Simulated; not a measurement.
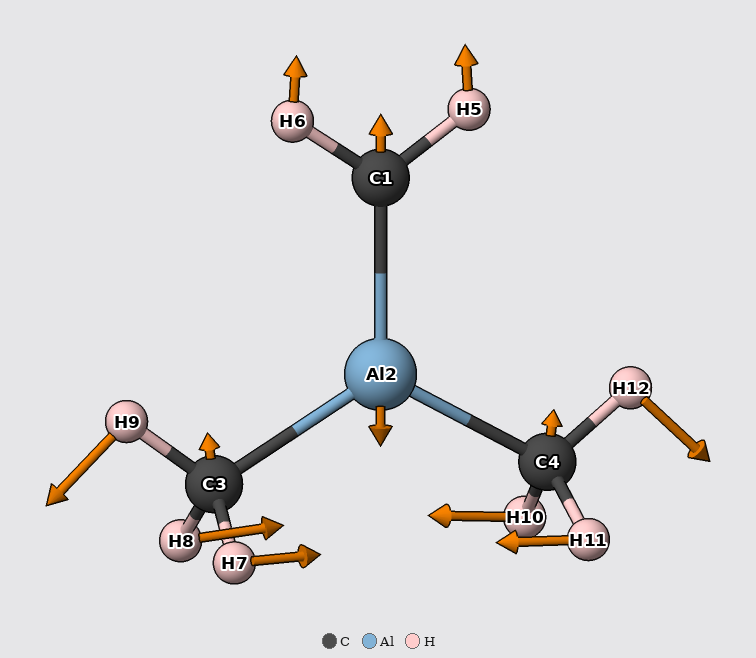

The arrows show one normal mode. The species is neutral and a spin doublet. Harmonic vibrations computed with UKS PBE0-D4/def2-TZVP at a stationary point of the same level.

Question: Estimate its harmonic wavenumber.

Answer: 770 cm⁻¹; it is mode 15 of 30 counted from the lowest.

The PBE0-D4/def2-TZVP vibrational analysis behind this (12 atoms in its input) needed 64 s (wall time) on one NVIDIA H100 GPU, with 4 threads of AMD EPYC 7R13. The host and GPU were shared, and the program was a development build.
